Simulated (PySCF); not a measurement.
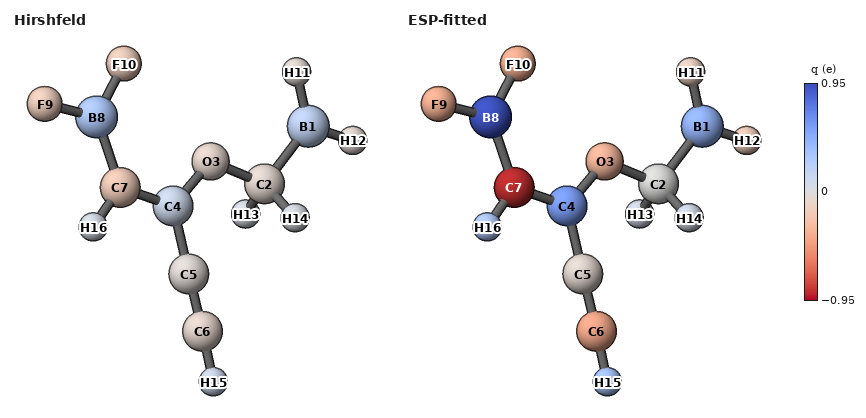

Atomic charges of one calculation by 2 schemes, on one colour scale. The computed structure is the end point of a GFN2-xTB optimisation. No frequency run is at hand to confirm it as a minimum. Level of theory: PBE0/pcSseg-1 (PySCF 2.14.0).

### Which scheme gives the most polar picture (largest mean size of the charges)?

The ESP-fitted charges are the largest in size here.

### On which atom do the schemes disagree most?

On C7 (from −0.86 to −0.17 e).

List the charges (e), one line for each set of equivalent atoms.

```json
{"atom": "B1", "Hirshfeld": "0.18", "ESP-fitted": "0.41"}
{"atom": "C2", "Hirshfeld": "−0.06", "ESP-fitted": "0.00"}
{"atom": "O3", "Hirshfeld": "−0.08", "ESP-fitted": "−0.31"}
{"atom": "C4", "Hirshfeld": "0.11", "ESP-fitted": "0.55"}
{"atom": "C5", "Hirshfeld": "−0.04", "ESP-fitted": "−0.06"}
{"atom": "C6", "Hirshfeld": "−0.07", "ESP-fitted": "−0.38"}
{"atom": "C7", "Hirshfeld": "−0.17", "ESP-fitted": "−0.86"}
{"atom": "B8", "Hirshfeld": "0.28", "ESP-fitted": "0.91"}
{"atom": "F9", "Hirshfeld": "−0.15", "ESP-fitted": "−0.34"}
{"atom": "F10", "Hirshfeld": "−0.15", "ESP-fitted": "−0.35"}
{"atom": "H11", "Hirshfeld": "−0.04", "ESP-fitted": "−0.12"}
{"atom": "H12", "Hirshfeld": "−0.05", "ESP-fitted": "−0.16"}
{"atom": "H13", "Hirshfeld": "0.05", "ESP-fitted": "0.07"}
{"atom": "H14", "Hirshfeld": "0.05", "ESP-fitted": "0.07"}
{"atom": "H15", "Hirshfeld": "0.10", "ESP-fitted": "0.32"}
{"atom": "H16", "Hirshfeld": "0.05", "ESP-fitted": "0.27"}
```

The geometry is semi-empirical. Around B such bond lengths and angles can be off by a tenth of an ångström or more and by several degrees, and values that hang on the shape move with them.

Run time: the PBE0/pcSseg-1 NMR shielding run behind this (16 atoms in its input) took 32 s on one thread of Arm Neoverse V2, with a peak memory of 0.87 GiB. The host was shared with other jobs, which can slow a run.
